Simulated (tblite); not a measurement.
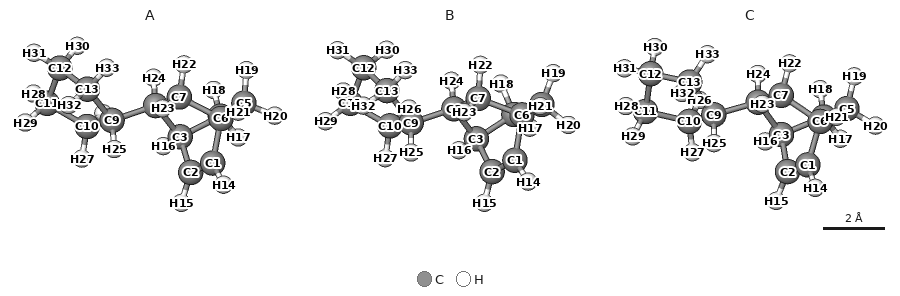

3 geometries from one relaxation of C₁₃H₂₀, in shuffled order. The picture is a ball-and-stick view, seen from a free direction.

These are results of tblite 0.8.0, GFN2-xTB geometry optimisation, gas phase, not measurements. 

> Order the frames from highest to lowest energy.

B, A, C. They are steps 0, 67, 138, at +94.0 kJ/mol, +2.34 kJ/mol relative to the last. After 138 geometry steps the energy has fallen by 94.0 kJ/mol. An H atom moves most after the best rigid fit: 1.05 Å. Largest moves by element: H 1.05 Å, C 0.49 Å. Among the contacts that change: C–H 1.138 → 1.091 Å, C–C 1.496 → 1.540 Å, C–C 1.531 → 1.495 Å, C–C 1.519 → 1.548 Å. Among the angles between lasting bonds that change: C–C–C 106.0° → 113.5°, C–C–H 103.4° → 110.9°, H–C–H 114.9° → 108.0°. Groups turn about C–C by about 30°, C–C by about 25°, C–C by about 20°. The run took 1.9 s on 2 threads of Intel(R) Xeon(R) Platinum 8488C, with other jobs on the host.
